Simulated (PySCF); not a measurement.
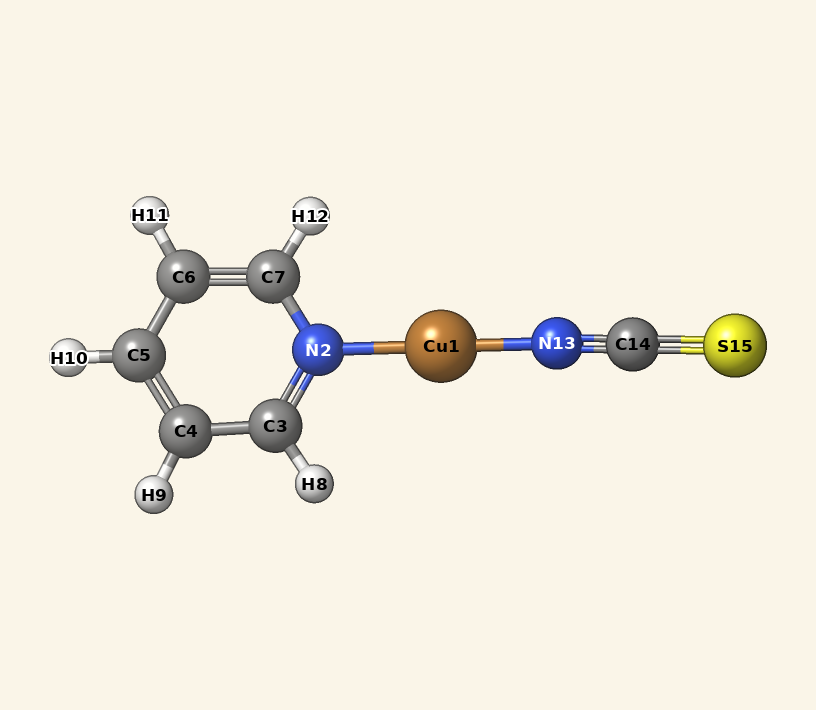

Charge 0, singlet. The computed structure is the end point of a PBE0-D3(BJ)/def2-SVP optimisation. No frequency run is at hand to confirm it as a minimum. Other spin states may lie lower. Level of theory: delta-SCF UKS SCAN, pcX-2 on the ionised atom (unc-x2c-TZVPall on a metal), pcseg-1 elsewhere, spin-free X2C (PySCF 2.14.0).

Give the core-electron binding energies (to vacuum; p and d levels without spin–orbit splitting) of Cu1 2p, N2 1s, C3 1s, C4 1s, C5 1s, N13 1s, C14 1s, S15 1s, S15 2p.

```tsv
atom	level	binding energy (eV)
Cu1	2p	945.0
N2	1s	406.2
C3	1s	291.9
C4	1s	291.3
C5	1s	291.1
N13	1s	403.2
C14	1s	291.1
S15	1s	2475.2
S15	2p	167.7
```

The PySCF run behind this (15 atoms in its input) took 8.4 min (wall time) on 2 threads of Intel Xeon at 2.5 GHz, with a peak memory of 1.1 GiB. The host was shared with other jobs, which can slow a run.
